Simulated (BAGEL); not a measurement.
# RI-MP2/def2-SVP (density fitting with qzvpp-jkfit) run of [B2H3Cl2]− (SMILES [BH3-]B(Cl)Cl)

Aim: the energy change on altering one bond length of [B2H3Cl2]− at RI-MP2/def2-SVP (density fitting with qzvpp-jkfit), from 2 runs. 

The results are computed with BAGEL 1.2.2.

**1. Starting point**

[B2H3Cl2]− has 7 atoms, charge -1, and is taken as a singlet. As SMILES, `[BH3-]B(Cl)Cl`. The shape is that of a GFN2-xTB optimisation.

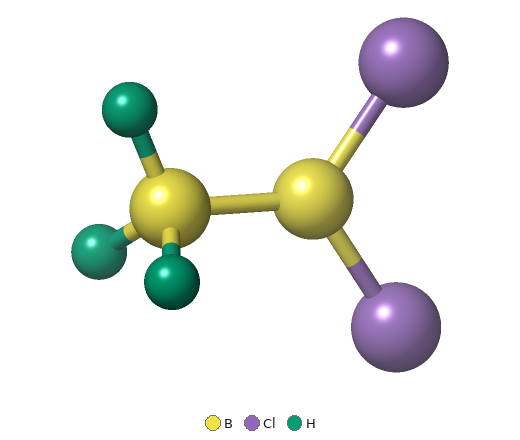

Viewed from a chosen angle; boron yellow, chlorine purple, hydrogen teal.

**2. The energy at RI-MP2/def2-SVP (density fitting with qzvpp-jkfit)**

mp2.json

```json
{ "bagel" : [

{
  "title" : "molecule",
  "basis" : "svp",
  "df_basis" : "qzvpp-jkfit",
  "angstrom" : true,
  "geometry" : [
    { "atom" : "B", "xyz" : [      -0.479780,       0.669680,      -0.082260 ] },
    { "atom" : "B", "xyz" : [       0.522430,      -0.660920,       0.105330 ] },
    { "atom" : "Cl", "xyz" : [       2.144940,      -0.673080,       0.815080 ] },
    { "atom" : "Cl", "xyz" : [       0.095170,      -2.302260,      -0.398440 ] },
    { "atom" : "H", "xyz" : [      -1.536600,       0.460280,       0.490250 ] },
    { "atom" : "H", "xyz" : [      -0.748160,       0.802320,      -1.265090 ] },
    { "atom" : "H", "xyz" : [       0.001990,       1.703980,       0.335130 ] }
  ]
},

{
  "title" : "hf",
  "charge" : -1
},

{
  "title" : "mp2",
  "charge" : -1,
  "ncore" : 12
}

]}
```

The run is started by

```console
$ BAGEL_NUM_THREADS=1 BAGEL mp2.json > mp2.out
```

Output:

```text
* using 1 threads per process

  ===============================================================
  ===============================================================

  *** Geometry ***

  { "atom" : "B", "xyz" : [     -0.906653,      1.265512,     -0.155449 ] },
  { "atom" : "B", "xyz" : [      0.987250,     -1.248958,      0.199045 ] },
  { "atom" : "Cl", "xyz" : [      4.053349,     -1.271937,      1.540278 ] },
  { "atom" : "Cl", "xyz" : [      0.179845,     -4.350641,     -0.752942 ] },
  { "atom" : "H", "xyz" : [     -2.903753,      0.869803,      0.926438 ] },
  { "atom" : "H", "xyz" : [     -1.413817,      1.516165,     -2.390674 ] },
  { "atom" : "H", "xyz" : [      0.003761,      3.220056,      0.633304 ] },

  Number of auxiliary basis functions:      460

  Since a DF basis is specified, we compute 2- and 3-index integrals:
    o Being stored without compression. Storage requirement is 0.023 GB

  Number of basis functions:       79
  Number of electrons      :       47

    * METHOD: MOLECULE                             0.17

  *** RHF ***

  === Nuclear Repulsion ===
   166.7654892369

      * DIIS with orbital gradients will be used.

  === RHF iteration (svp) ===
      0       -969.75509975          0.01348264           0.05
      1       -969.85311342          0.00418623           0.05
      2       -969.86238439          0.00102913           0.06
      3       -969.86328676          0.00029723           0.06
      4       -969.86335185          0.00006866           0.06
      5       -969.86335736          0.00001479           0.05
      6       -969.86335762          0.00000457           0.05
      7       -969.86335764          0.00000100           0.06
      8       -969.86335764          0.00000020           0.06
      9       -969.86335764          0.00000006           0.05
     10       -969.86335764          0.00000002           0.07
     11       -969.86335764          0.00000001           0.06
    * SCF iteration converged.

    * Permanent dipole moment:
           (   -1.590318,     2.142878,    -0.290207) a.u.

    * METHOD: HF                                   0.79

  *** RHF ***

  === Nuclear Repulsion ===
   166.7654892369

      * DIIS with orbital gradients will be used.

  === RHF iteration (svp) ===
      0       -969.86335764          0.00000000           0.05
    * SCF iteration converged.

    * Permanent dipole moment:
           (   -1.590318,     2.142878,    -0.290207) a.u.

  === DF-MP2 calculation ===

    * freezing 12 orbitals
    * 3-index integral transformation done
    * assembly done

      MP2 correlation energy:   -0.4650854100      0.03

      MP2 total energy:       -970.3284430501

    * METHOD: MP2                                  0.14

  ===============================================================
```

It took 1.4 s on 1 thread of Arm Neoverse V2, shared host; peak memory 0.1 GiB.

**3. The distorted shape at the same level**

calc.json

```json
{ "bagel" : [

{
  "title" : "molecule",
  "basis" : "svp",
  "df_basis" : "qzvpp-jkfit",
  "angstrom" : "true",
  "geometry" : [
    { "atom" : "B", "xyz" : [       0.788425,       0.920964,      -0.769283 ] },
    { "atom" : "B", "xyz" : [       1.790635,      -0.409636,      -0.581693 ] },
    { "atom" : "Cl", "xyz" : [       3.413145,      -0.421796,       0.128057 ] },
    { "atom" : "Cl", "xyz" : [       1.363375,      -2.050976,      -1.085463 ] },
    { "atom" : "H", "xyz" : [      -1.536600,       0.460280,       0.490250 ] },
    { "atom" : "H", "xyz" : [       0.520045,       1.053604,      -1.952113 ] },
    { "atom" : "H", "xyz" : [       1.270195,       1.955264,      -0.351893 ] }
  ]
},

{ "title" : "hf", "charge" : -1 },

{ "title" : "mp2", "charge" : -1, "ncore" : 12 }

]}
```

The run is started by

```console
$ BAGEL_NUM_THREADS=1 BAGEL calc.json > calc.out
```

Output:

```text
* using 1 threads per process

  ===============================================================
  ===============================================================

  *** Geometry ***

  { "atom" : "B", "xyz" : [      1.489907,      1.740370,     -1.453734 ] },
  { "atom" : "B", "xyz" : [      3.383810,     -0.774100,     -1.099240 ] },
  { "atom" : "Cl", "xyz" : [      6.449909,     -0.797079,      0.241993 ] },
  { "atom" : "Cl", "xyz" : [      2.576405,     -3.875783,     -2.051228 ] },
  { "atom" : "H", "xyz" : [     -2.903753,      0.869803,      0.926438 ] },
  { "atom" : "H", "xyz" : [      0.982743,      1.991023,     -3.688959 ] },
  { "atom" : "H", "xyz" : [      2.400321,      3.694913,     -0.664981 ] },

  Number of auxiliary basis functions:      460

  Since a DF basis is specified, we compute 2- and 3-index integrals:
    o Being stored without compression. Storage requirement is 0.023 GB

  Number of basis functions:       79
  Number of electrons      :       47

    * METHOD: MOLECULE                             0.16

  *** RHF ***

  === Nuclear Repulsion ===
   163.9144273521

      * DIIS with orbital gradients will be used.

  === RHF iteration (svp) ===
      0       -969.63081997          0.01188036           0.05
      1       -969.72865170          0.00511970           0.05
      2       -969.74404962          0.00132994           0.05
      3       -969.74596679          0.00044212           0.05
      4       -969.74612334          0.00008374           0.05
      5       -969.74613571          0.00002068           0.05
      6       -969.74613629          0.00000658           0.05
      7       -969.74613634          0.00000170           0.05
      8       -969.74613635          0.00000062           0.05
      9       -969.74613635          0.00000020           0.05
     10       -969.74613635          0.00000008           0.05
     11       -969.74613635          0.00000002           0.05
     12       -969.74613635          0.00000001           0.06
    * SCF iteration converged.

    * Permanent dipole moment:
           (   -3.883212,     1.908246,     0.865073) a.u.

    * METHOD: HF                                   0.77

  *** RHF ***

  === Nuclear Repulsion ===
   163.9144273521

      * DIIS with orbital gradients will be used.

  === RHF iteration (svp) ===
      0       -969.74613635          0.00000000           0.05
    * SCF iteration converged.

    * Permanent dipole moment:
           (   -3.883212,     1.908246,     0.865074) a.u.

  === DF-MP2 calculation ===

    * freezing 12 orbitals
    * 3-index integral transformation done
    * assembly done

      MP2 correlation energy:   -0.4566176666      0.03

      MP2 total energy:       -970.2027540139

    * METHOD: MP2                                  0.13

  ===============================================================
```

It took 1.3 s on 1 thread of Arm Neoverse V2, shared host; peak memory 0.11 GiB.

**4. What came out**

At RI-MP2/def2-SVP (density fitting with qzvpp-jkfit), 12 core orbitals frozen:

```
                                                         quantity          value
                                        first shape: total energy  -970.32844 Eh
        first shape: correlation energy (12 core orbitals frozen)     -465.1 mEh
                                    distorted shape: total energy  -970.20275 Eh
    distorted shape: correlation energy (12 core orbitals frozen)     -456.6 mEh
energy change with the B1–H5 bond stretched from 1.220 to 2.684 Å       3.420 eV
```

What this shows: With the B1–H5 bond stretched from 1.220 to 2.684 Å the energy rises by 3.42 eV (330 kJ/mol). The first shape isn't relaxed at this level, so the change isn't measured from a minimum.
